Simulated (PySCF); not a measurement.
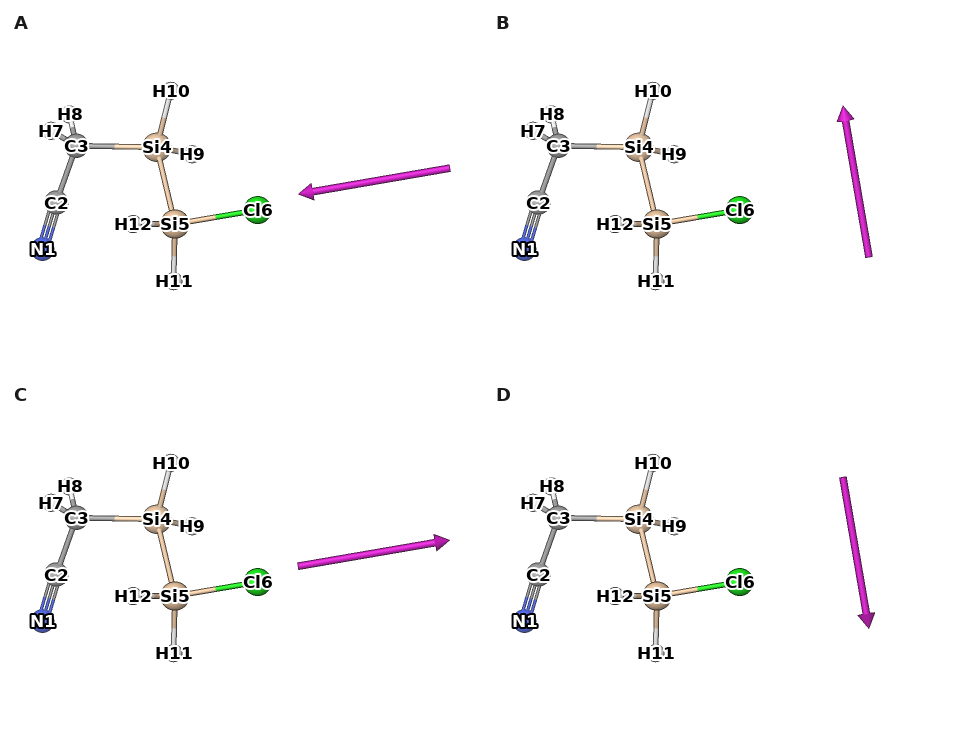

The same molecule four times, each with an arrow. The geometry was computed by an optimisation with PBE0-D3(BJ)/def2-SVP. No frequency run is at hand to confirm it as a minimum. Level of theory: PBE0/6-31G*, gas phase (PySCF 2.14.0).

Question: Which arrow points along the dipole moment, from the negative to the positive end?

Answer: B. The dipole moment is 3.29 D; it points from the side of H11 to the side of H10 (the outermost atoms at the two ends).

Run time: the TDDFT PBE0/6-31G* run behind this (12 atoms in its input) took 12 s on one thread of Arm Neoverse V2, with a peak memory of 0.58 GiB. The host was shared with other jobs, which can slow a run.
